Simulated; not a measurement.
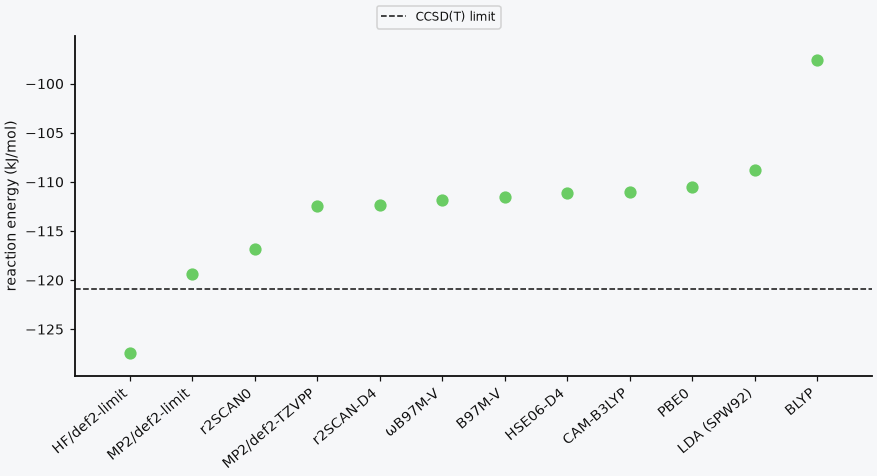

Electronic reaction energy of GeHCl ([Cl][GeH]) [singlet] + C₂H₇CdNO (C[N](C)[Cd][OH]) → C₂H₇GeN (C[N](C)[GeH]) [singlet] + CdHOCl ([OH][Cd][Cl]) (SMILES in brackets) at several levels (functionals in def2-TZVPP unless a basis is named), isolated molecules at PBE0-D4 triple-zeta geometries, minima by their frequencies, no zero-point or thermal terms. The line is frozen-core CCSD(T) at the basis limit (MP2 extrapolated from triple and quadruple zeta, plus CCSD(T) less MP2 in a smaller set). No dispersion term is added to r2SCAN0, CAM-B3LYP, PBE0 and BLYP. The distance of MP2/def2-TZVPP to the limit includes basis error. Core potentials past Kr. The limit lies 6.9 kJ/mol from CCSD(T)/def2-TZVPP, so the line itself is uncertain by a part of that.

### What range do the values span, the line included?

From −127.4 kJ/mol (HF/def2-limit) to −97.5 kJ/mol (BLYP).

### Which level comes closest to the line (CCSD(T) limit), and which misses most?

Closest MP2/def2-limit (−119.4 kJ/mol), against −120.9 kJ/mol; farthest BLYP (−97.5 kJ/mol).

Caveats: no scalar relativity up to krypton; outer-core shells are correlated without core-valence functions, which makes the correlated values less sure; one conformer of each flexible molecule.
